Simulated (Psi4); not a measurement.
## Single-point calculation, with input and output: CH5BClN

- system: CH5BClN, SMILES CNBCl
- method: TPSSh/6-311+G**, RKS (Psi4 1.11)

The geometry comes from this level: PBE0-D4/def2-TZVP.

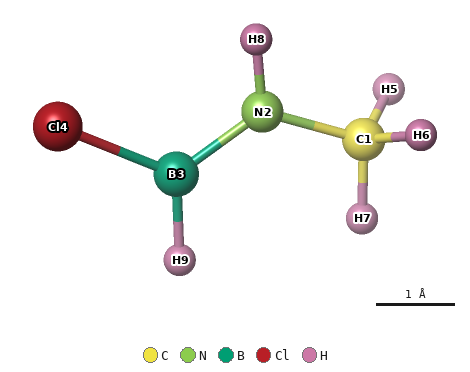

The structure as given in the input (ball-and-stick view, seen at a tilt; atoms are numbered from 1 in the order of the input). Bond lengths as drawn: B–Cl 1.77 Å, B–H 1.19 Å, B–N 1.38 Å, C–H 1.09 Å, C–N 1.44 Å and H–N 1.01 Å.

Key numbers:

| quantity | value |
| --- | --- |
| outcome | converged |
| total energy | −581.069506 hartree |
| basis functions | 126 |
| HOMO | −7.12 eV |
| LUMO | −0.26 eV |
| dipole moment | 3.07 D |
| hardware | 1 thread of Intel Xeon @ 2.90GHz (Ice Lake), 64 GiB of memory available, shared host |
| wall time | 32 s |
| peak memory | 0.99 GiB |

The input (job.py):
```python
import psi4

psi4.set_memory('1600 MB')
psi4.set_num_threads(1)
psi4.core.set_output_file('psi4.out', False)

m = psi4.geometry("""
0 1
C      0.510100     0.482100    -0.973400
N     -0.407900    -0.226000    -0.111700
B     -0.261100    -0.415200     1.248200
Cl    -1.495300    -1.314500     2.144800
H      0.907000    -0.170400    -1.756500
H      0.027900     1.338900    -1.452800
H      1.346700     0.849900    -0.380000
H     -1.220500    -0.605500    -0.573900
H      0.681600     0.014200     1.838200
symmetry c1
""")

psi4.set_options(dict(basis='6-311+G**', reference='rks', scf_type='df', guess='huckel'))

result = psi4.energy('tpssh')
print(f'tpssh energy: {result:.10f} Eh')
```

Launched with:
```bash
python job.py
```

The program's output:
```
=> Loading Basis Set <=

    Name: 6-311+G**
    Role: ORBITAL
    Keyword: BASIS

         ---------------------------------------------------------
                                   SCF
                              RKS Reference
                        1 Threads,   1525 MiB Core
         ---------------------------------------------------------

  ==> Geometry <==

    Molecular point group: c1
    Full point group: C1

    Geometry (in Angstrom), charge = 0, multiplicity = 1:

       Center              X                  Y                   Z               Mass
    ------------   -----------------  -----------------  -----------------  -----------------
         C            1.198200836832     1.085561860508    -1.923212183022    12.000000000000
         N            0.280200836832     0.377461860508    -1.061512183022    14.003074004430
         B            0.427000836832     0.188261860508     0.298387816978    11.009305360000
         CL          -0.807199163168    -0.711038139492     1.194987816978    34.968852682000
         H            1.595100836832     0.433061860508    -2.706312183022     1.007825032230
         H            0.716000836832     1.942361860508    -2.402612183022     1.007825032230
         H            2.034800836832     1.453361860508    -1.329812183022     1.007825032230
         H           -0.532399163168    -0.002038139492    -1.523712183022     1.007825032230
         H            1.369700836832     0.617661860508     0.888387816978     1.007825032230

  Running in c1 symmetry.

  Rotational constants: A =      1.30131  B =      0.07986  C =      0.07632 [cm^-1]
  Rotational constants: A =  39012.19455  B =   2394.18719  C =   2288.10195 [MHz]
  Nuclear repulsion =  139.526732547656678

  Charge       = 0
  Multiplicity = 1
  Electrons    = 40
  Nalpha       = 20
  Nbeta        = 20

  ==> Algorithm <==

  SCF Algorithm Type is DF.
  DIIS enabled.
  MOM disabled.
  Fractional occupation disabled.
  Guess Type is HUCKEL.
  Energy threshold   = 1.00e-06
  Density threshold  = 1.00e-06
  Integral threshold = 1.00e-12

  ==> Primary Basis <==

  Basis Set: 6-311+G**
    Blend: 6-311+G**
    Number of shells: 64
    Number of basis functions: 126
    Number of Cartesian functions: 130
    Spherical Harmonics?: true
    Max angular momentum: 2

  ==> DFT Potential <==

   => LibXC <=

    Version 7.1.2

   => Composite Functional: TPSSH <=

    TPSSh Hyb-GGA Exchange-Correlation Functional

    Deriv               =              1
    GGA                 =           TRUE
    Meta                =           TRUE

    Exchange Hybrid     =           TRUE
    MP2 Hybrid          =          FALSE

   => Exchange Functionals <=

    0.9000   Tao, Perdew, Staroverov & Scuseria

   => Exact (HF) Exchange <=

    0.1000               HF

   => Correlation Functionals <=

    1.0000   Tao, Perdew, Staroverov & Scuseria

   => LibXC Density Thresholds  <==

    XC_HYB_MGGA_XC_TPSSH:  1.00E-15

   => Molecular Quadrature <=

    Radial Scheme          =       TREUTLER
    Pruning Scheme         =           NONE
    Nuclear Scheme         =       TREUTLER

    Blocking Scheme        =         OCTREE
    BS radius alpha        =              1
    Pruning alpha          =              1
    Radial Points          =             75
    Spherical Points       =            302
    Total Points           =         194972
    Total Blocks           =           1520
    Max Points             =            256
    Max Functions          =            120
    Weights Tolerance      =       1.00E-15

   => Loading Basis Set <=

    Name: (6-311+G** AUX)
    Role: JKFIT
    Keyword: DF_BASIS_SCF

  ==> Integral Setup <==

  DFHelper Memory: AOs need 0.075 GiB; user supplied 0.075 GiB.
  SCF_SUBTYPE=INCORE selected. In-core MEM_DF algorithm will be used.
  Using in-core AOs.

  ==> MemDFJK: Density-Fitted J/K Matrices <==

    J tasked:                   Yes
    K tasked:                   Yes
    wK tasked:                   No
    Memory [MiB]:                76
    Algorithm:                 Core
    Schwarz Cutoff:           1E-12
    Mask sparsity (%):       4.0438
    Fitting Condition:        1E-10

   => Auxiliary Basis Set <=

  Basis Set: (6-311+G** AUX)
    Blend: HEAVY-AUG-CC-PVTZ-JKFIT
    Number of shells: 182
    Number of basis functions: 608
    Number of Cartesian functions: 748
    Spherical Harmonics?: true
    Max angular momentum: 4

  Cached 50.0% of DFT collocation blocks in 0.695 [GiB].

  Minimum eigenvalue in the overlap matrix is 5.5617763411E-04.
  Reciprocal condition number of the overlap matrix is 6.0415479435E-05.
    Using symmetric orthogonalization.

  ==> Pre-Iterations <==

   -------------------------------------------------------
    Irrep   Nso     Nmo     Nalpha   Nbeta   Ndocc  Nsocc
   -------------------------------------------------------
     A        126     126      20      20      20       0
   -------------------------------------------------------
    Total     126     126      20      20      20       0
   -------------------------------------------------------

  ==> Iterations <==

                           Total Energy        Delta E     RMS |[F,P]|

   @DF-RKS iter   1:  -580.01922705603829   -5.80019e+02   1.34273e-02 DIIS/ADIIS
   @DF-RKS iter   2:  -580.39776972657580   -3.78543e-01   8.72096e-03 DIIS/ADIIS
   @DF-RKS iter   3:  -580.83468021944259   -4.36910e-01   5.27205e-03 DIIS/ADIIS
   @DF-RKS iter   4:  -581.05120498485508   -2.16525e-01   1.68126e-03 DIIS/ADIIS
   @DF-RKS iter   5:  -581.06593815925714   -1.47332e-02   7.25892e-04 DIIS/ADIIS
   @DF-RKS iter   6:  -581.06936098096241   -3.42282e-03   1.43796e-04 DIIS/ADIIS
   @DF-RKS iter   7:  -581.06949455512904   -1.33574e-04   3.68084e-05 DIIS
   @DF-RKS iter   8:  -581.06950567492322   -1.11198e-05   7.75464e-06 DIIS
   @DF-RKS iter   9:  -581.06950617064194   -4.95719e-07   1.73494e-06 DIIS
   @DF-RKS iter  10:  -581.06950619434519   -2.37033e-08   3.29357e-07 DIIS
  Energy and wave function converged.

  ==> Post-Iterations <==

   Electrons on quadrature grid:
      Ntotal   =   40.0000142976 ; deviation = 1.430e-05

    Orbital Energies [Eh]
    ---------------------

    Doubly Occupied:

       1A   -101.374533     2A    -14.264185     3A    -10.153263
       4A     -9.365349     5A     -7.113012     6A     -7.107534
       7A     -7.106189     8A     -6.723317     9A     -0.896821
      10A     -0.796826    11A     -0.675863    12A     -0.536467
      13A     -0.470178    14A     -0.434150    15A     -0.420186
      16A     -0.379452    17A     -0.353904    18A     -0.326549
      19A     -0.287417    20A     -0.261811

    Virtual:

      21A     -0.009618    22A     -0.003108    23A      0.014389
      24A      0.025814    25A      0.046664    26A      0.047448
      27A      0.063247    28A      0.075034    29A      0.087909
      30A      0.093074    31A      0.107913    32A      0.117236
      33A      0.131901    34A      0.139050    35A      0.146900
      36A      0.153194    37A      0.162345    38A      0.177500
      39A      0.179398    40A      0.198203    41A      0.230453
      42A      0.245049    43A      0.254131    44A      0.277699
      45A      0.299165    46A      0.372877    47A      0.406498
      48A      0.425217    49A      0.443568    50A      0.448524
      51A      0.495985    52A      0.504222    53A      0.512462
      54A      0.520316    55A      0.534159    56A      0.565360
      57A      0.588027    58A      0.623705    59A      0.664260
      60A      0.667031    61A      0.696063    62A      0.750882
      63A      0.797913    64A      0.807173    65A      0.869397
      66A      0.874855    67A      0.900423    68A      0.909917
      69A      0.926480    70A      0.984722    71A      1.054176
      72A      1.059082    73A      1.143372    74A      1.167127
      75A      1.233379    76A      1.370474    77A      1.412755
      78A      1.439970    79A      1.454816    80A      1.474590
      81A      1.543563    82A      1.583002    83A      1.632082
      84A      1.653454    85A      1.734512    86A      1.752345
      87A      1.796039    88A      1.844034    89A      1.889428
      90A      2.024585    91A      2.056541    92A      2.059545
      93A      2.139800    94A      2.222416    95A      2.306916
      96A      2.320173    97A      2.358385    98A      2.358883
      99A      2.440875   100A      2.469223   101A      2.502585
     102A      2.540867   103A      2.547502   104A      2.593966
     105A      2.654954   106A      2.715365   107A      2.743044
     108A      2.816659   109A      2.848637   110A      2.888719
     111A      3.003546   112A      3.176808   113A      3.559422
     114A      3.758720   115A      3.861737   116A      3.925006
     117A      4.668846   118A      4.866341   119A      9.777720
     120A     14.670396   121A     24.029216   122A     25.936550
     123A     26.027718   124A     26.413763   125A     35.702060
     126A    216.128623

    Final Occupation by Irrep:
              A
    DOCC [    20 ]
    NA   [    20 ]
    NB   [    20 ]

  @DF-RKS Final Energy:  -581.06950619434519

   => Energetics <=

    Nuclear Repulsion Energy =            139.5267325476566782
    One-Electron Energy =               -1074.3491746177242021
    Two-Electron Energy =                 395.8689819736587765
    DFT Exchange-Correlation Energy =     -42.1160460979365183
    Empirical Dispersion Energy =           0.0000000000000000
    VV10 Nonlocal Energy =                  0.0000000000000000
    Total Energy =                       -581.0695061943451947

Computation Completed

Properties will be evaluated at   0.000000,   0.000000,   0.000000 [a0]

Properties computed using the SCF density matrix

 Multipole Moments:

 ------------------------------------------------------------------------------------
     Multipole            Electronic (a.u.)      Nuclear  (a.u.)        Total (a.u.)
 ------------------------------------------------------------------------------------

 L = 1.  Multiply by 2.5417464519 to convert [e a0] to [Debye]
 Dipole X            :         -4.8794051            5.1900071            0.3106019
 Dipole Y            :         -4.2347738            4.6367727            0.4019988
 Dipole Z            :          6.9114516           -8.0071236           -1.0956720
 Magnitude           :                                                    1.2077143

 ------------------------------------------------------------------------------------

	total time  =         30 seconds =       0.50 minutes
```

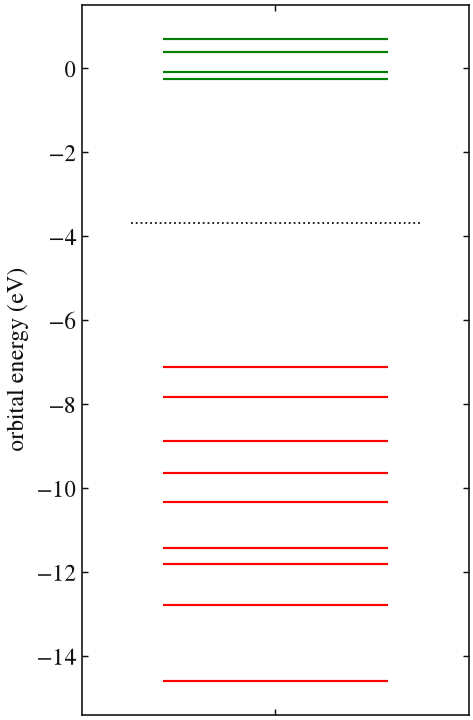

Orbital energies near the frontier; the dotted line parts filled from empty levels, and levels within 0.02 eV of each other stand side by side. Highest filled −7.12 eV, lowest empty −0.26 eV, 6.86 eV apart.
